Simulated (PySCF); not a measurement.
Spin–spin coupling calculation, with input and output: C5H10O

- system: C5H10O
- method: B3LYP/pcSseg-1 H:pcJ-1 indirect spin-spin coupling, non-relativistic, gas phase (PySCF 2.14.0)

The geometry comes from this level: PBE0-D3(BJ)/def2-SVP.

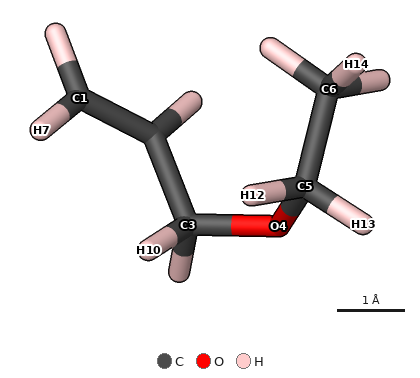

*The structure (stick view, seen at a tilt; atoms are numbered from 1 in the order of the input).*

Bond lengths as drawn: C–C 1.33 to 1.52 Å, C–H 1.09 to 1.11 Å and C–O 1.40 to 1.41 Å.

## Key numbers

```csv
quantity,value
outcome,converged
total energy,−271.727193 hartree
HOMO,−7.08 eV
LUMO,−0.12 eV
dipole moment,1.15 D
hardware,"1 CPU thread, shared host"
wall time,27 s
peak memory,0.84 GiB
```

## The input
```
{"job": {"xc": "B3LYP", "basis": {"default": "pcSseg-1", "H": "pcJ-1"}, "nuclei": ["H", "F", "P", "Si", "B"], "kind": "j"}, "charge": 0, "multiplicity": 1}
C      2.017256    -0.060317     1.212283
C      1.470586    -0.336492     0.027997
C      0.878037     0.684384    -0.897966
O     -0.383860     0.351507    -1.405376
C     -1.459397     0.454319    -0.505136
C     -1.754574    -0.831867     0.244351
H      2.035558     0.961727     1.606156
H      2.472603    -0.837871     1.831416
H      1.457573    -1.368504    -0.344473
H      0.857820     1.674536    -0.396316
H      1.532305     0.783093    -1.782189
H     -1.282068     1.284168     0.208407
H     -2.336914     0.737331    -1.110474
H     -2.678274    -0.725872     0.834803
H     -1.894798    -1.660747    -0.466370
H     -0.939450    -1.100453     0.931475
```

The first line tells a small driver script what to run in PySCF; the rest is the geometry in Å.

Command:
```bash
OMP_NUM_THREADS=1 python <driver script> task.json out
```

## Output
```
coarse grid: 12720 points
cycle   1  E = -271.5801436751  dE =  4.726e-01  |g| = 6.489e-01  |ddm| = 2.961e+00
cycle   2  E = -271.4923287356  dE =  8.781e-02  |g| = 9.493e-01  |ddm| = 1.457e+00
cycle   3  E = -271.6639298584  dE = -1.716e-01  |g| = 1.256e-01  |ddm| = 1.023e+00
cycle   4  E = -271.6668125254  dE = -2.883e-03  |g| = 3.806e-02  |ddm| = 1.157e-01
cycle   5  E = -271.6671366648  dE = -3.241e-04  |g| = 1.020e-02  |ddm| = 3.356e-02
cycle   6  E = -271.6671540136  dE = -1.735e-05  |g| = 5.774e-03  |ddm| = 1.096e-02
cycle   7  E = -271.6671623928  dE = -8.379e-06  |g| = 6.434e-04  |ddm| = 4.566e-03
final grid: 120968 points
cycle   8  E = -271.7271819120  dE = -4.214e-05  |g| = 7.004e-03  |ddm| = 2.488e-02
cycle   9  E = -271.7271730006  dE =  8.911e-06  |g| = 9.740e-03  |ddm| = 1.085e-02
cycle  10  E = -271.7271926206  dE = -1.962e-05  |g| = 1.182e-03  |ddm| = 6.622e-03
cycle  11  E = -271.7271928908  dE = -2.702e-07  |g| = 1.915e-04  |ddm| = 1.119e-03
cycle  12  E = -271.7271928977  dE = -6.911e-09  |g| = 6.701e-05  |ddm| = 1.913e-04
cycle  13  E = -271.7271928986  dE = -8.922e-10  |g| = 3.236e-05  |ddm| = 7.787e-05
cycle  14  E = -271.7271928988  dE = -2.528e-10  |g| = 6.768e-06  |ddm| = 2.761e-05
```

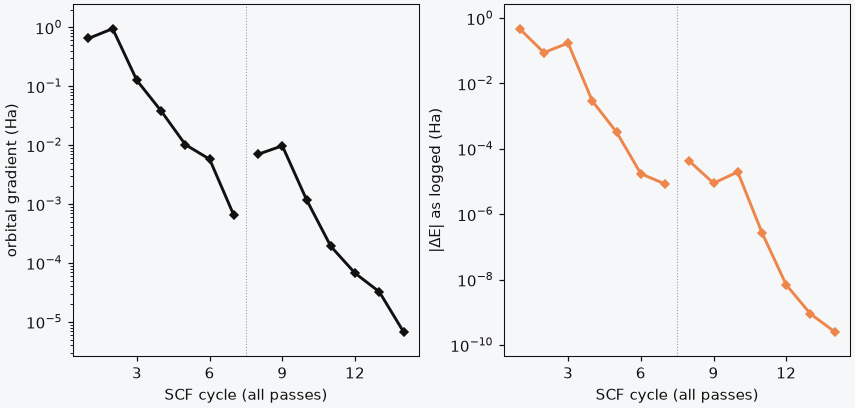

*Convergence of the self-consistent field: orbital gradient and size of the energy change against the SCF cycle. The dotted line marks the change from a coarse to the final integration grid.*

The first 7 cycles use a coarse grid, the final grid takes over at cycle 8, and the field converges after 14 cycles in all.

```
converged SCF energy = -271.7271928988

Indirect spin-spin couplings (Hz)
  i      j    bonds     total        FC       PSO       DSO        SD
  6 H    7 H    2      1.916     2.056     3.261    -3.401         -
  6 H    8 H    3     18.040    18.948     2.232    -3.140         -
  6 H    9 H    4     -0.600    -0.821    -1.476     1.697         -
  6 H   10 H    4     -3.134    -2.941     0.733    -0.926         -
  6 H   12 H    6     -0.214    -0.044     0.754    -0.924         -
  6 H   13 H    7     -0.207    -0.101     0.427    -0.533         -
  7 H    8 H    3     11.369    11.812     0.128    -0.571         -
  7 H    9 H    4     -1.015    -0.698     1.252    -1.569         -
  7 H   10 H    4     -2.819    -2.536     1.255    -1.538         -
  7 H   13 H    7     -0.238    -0.127     0.496    -0.606         -
  8 H    9 H    3     10.957    11.397     2.287    -2.727         -
  8 H   10 H    3      3.650     3.720     0.581    -0.651         -
  8 H   11 H    5     -0.224    -0.024     0.885    -1.086         -
  8 H   13 H    6      0.282     0.407     0.760    -0.885         -
  8 H   15 H    6      0.500     0.249    -1.182     1.433         -
  9 H   10 H    2    -15.744   -15.652     1.682    -1.774         -
  9 H   12 H    4     -0.234    -0.001     0.964    -1.197         -
  9 H   14 H    5     -0.186     0.060     1.193    -1.439         -
 10 H   11 H    4     -0.630    -0.343     1.418    -1.705         -
 10 H   12 H    4     -0.491    -0.220     1.540    -1.811         -
 10 H   13 H    5     -0.247    -0.003     1.339    -1.584         -
 10 H   14 H    5     -0.151     0.041     0.914    -1.106         -
 10 H   15 H    5     -0.342    -0.131     1.028    -1.239         -
 11 H   12 H    2    -14.040   -13.932     1.721    -1.828         -
 11 H   13 H    3      1.414     1.509     0.360    -0.455         -
 11 H   14 H    3     14.955    15.391     2.321    -2.757         -
 11 H   15 H    3      5.985     6.069     0.144    -0.229         -
 12 H   13 H    3      3.000     3.072     0.243    -0.314         -
 12 H   14 H    3      4.659     4.782     0.434    -0.557         -
 12 H   15 H    3     16.362    16.800     2.322    -2.760         -
 13 H   14 H    2    -14.806   -14.687     2.409    -2.527         -
 13 H   15 H    2    -14.744   -14.638     2.311    -2.416         -
 14 H   15 H    2    -12.855   -12.769     2.227    -2.313         -
```

Hardware used: one thread of Intel Xeon Platinum 8259CL. The machine was shared with other jobs.
